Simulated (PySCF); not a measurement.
C3H6S2, SMILES `C=CSSC`.

Level of theory: def2-SVP basis (PySCF), at a geometry from GFN2-xTB. No frequency check shows the geometry to be a minimum. GFN2-xTB bond lengths at metals and heavier atoms can be off by up to 0.1 Å and shapes distorted, which carries into these values.

Input script:

```python
import numpy as np
from pyscf import gto, scf, mcscf

mol = gto.M(atom='''
C      2.76574     0.55526     0.00893
C      1.53259     0.32731     0.41960
S      0.40909    -0.73434    -0.44453
S     -1.34482    -0.35574     0.51458
C     -2.01130     1.03437    -0.46242
H      3.15410     0.10962    -0.89017
H      3.42910     1.19209     0.56788
H      1.11283     0.75433     1.31715
H     -2.97342     1.27770    -0.02512
H     -1.33932     1.88450    -0.39310
H     -2.13377     0.72143    -1.49418
''', basis='def2-svp', charge=0, spin=0, verbose=4)
# stretch the bond between atoms 3 and 4, from long to short, fragments rigid
a, b, move = 2, 3, [3, 4, 8, 9, 10]
xyz = mol.atom_coords(unit='Angstrom')
u = xyz[b] - xyz[a]
r0 = np.linalg.norm(u)
rows, last, dm_u = [], None, None
for r in [5.88, 4.62, 3.78, 3.26, 2.84, 2.52, 2.31, 2.1, 1.93]:
    new = xyz.copy()
    new[move] += u / r0 * (r - r0)
    m = mol.set_geom_(new, unit='Angstrom', inplace=False)
    rhf = scf.RHF(m).density_fit(auxbasis='def2-universal-jkfit').run()
    uhf = scf.UHF(m).density_fit(auxbasis='def2-universal-jkfit').newton()
    if dm_u is None:
        c = rhf.mo_coeff
        h = m.nelectron // 2 - 1
        ca, cb = c.copy(), c.copy()
        ca[:, h], cb[:, h] = (c[:, h] + c[:, h + 1]) / 2**.5, (c[:, h] - c[:, h + 1]) / 2**.5
        dm_u = np.array([x[:, :h + 1] @ x[:, :h + 1].T for x in (ca, cb)])
    uhf.kernel(dm0=dm_u)
    for _ in range(3):
        c, _, stable, _ = uhf.stability(return_status=True)
        if stable:
            break
        uhf.kernel(c, uhf.mo_occ)
    dm_u = uhf.make_rdm1()
    mc = mcscf.CASSCF(rhf, 2, 2)
    mc.natorb = True
    mc.fix_spin_(ss=0)
    guess = mcscf.addons.make_natural_orbitals(uhf)[1] if last is None else mcscf.project_init_guess(mc, last.mo_coeff, last.mol)
    mc.kernel(guess)
    last = mc
    act = slice(mc.ncore, mc.ncore + mc.ncas)
    print('r %.3f  RHF %.6f  UHF %.6f  <S^2> %.3f  CASSCF %.6f  occupations' % (r, rhf.e_tot, uhf.e_tot, uhf.spin_square()[0], mc.e_tot), mc.mo_occ[act].round(4))
    rows.append((new, rhf.e_tot, uhf.e_tot, uhf.spin_square()[0], mc.e_tot, mc.mo_occ[act], mc.mo_coeff[:, act], dm_u[0] - dm_u[1], rhf.converged and uhf.converged and mc.converged))
    np.savez('result.npz', **{k: [row[i] for row in rows] for i, k in enumerate('xyz rhf uhf s2 cas occ c spin ok'.split())})
```

Launched as:

```sh
OMP_NUM_THREADS=1 python input.py
```

The run took 12 min on 1 thread of Arm Neoverse V2, on a shared host, peak memory 0.35 GiB.

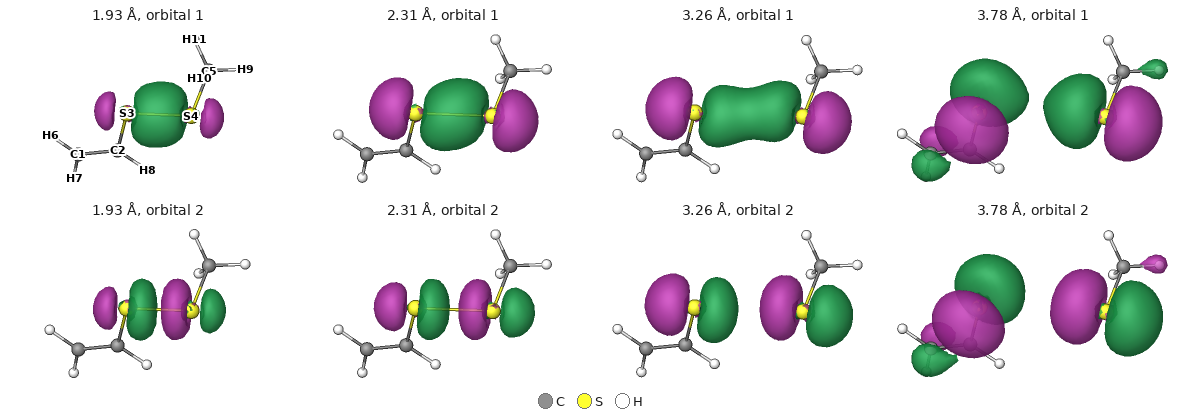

Rigid stretch of the S3–S4 bond. The two CASSCF(2,2) natural orbitals nearest half filling (orbital 1 the more occupied).

How do the occupations change along the stretch?

1.93 Å: 1.98 and 0.02; 2.31 Å: 1.93 and 0.07; 3.26 Å: 1.48 and 0.52; 3.78 Å: 1.07 and 0.93. At the longest distance computed (5.88 Å) they are 1.00 and 1.00, and the effective number of unpaired electrons is 2.0.

UHF's ⟨S²⟩ passes 1 along the scan (up to 1.18), so it also polarises electrons outside the stretched bond; its energy lowering isn't due to that bond alone.

Where does the UHF solution part from RHF?

Between 2.31 Å (⟨S²⟩ = 0, the two coincide) and 2.52 Å (⟨S²⟩ = 0.42); at 5.88 Å ⟨S²⟩ is 1.18 and UHF lies 5.0 eV below RHF.

How much energy does the stretch cost?

By CASSCF, 1.8 eV from the lowest point of the scan (2.10 Å) to 5.88 Å; RHF gives 6.0 eV from its own lowest point. The fragments aren't relaxed and dynamic correlation is missing, so this isn't a bond dissociation energy.
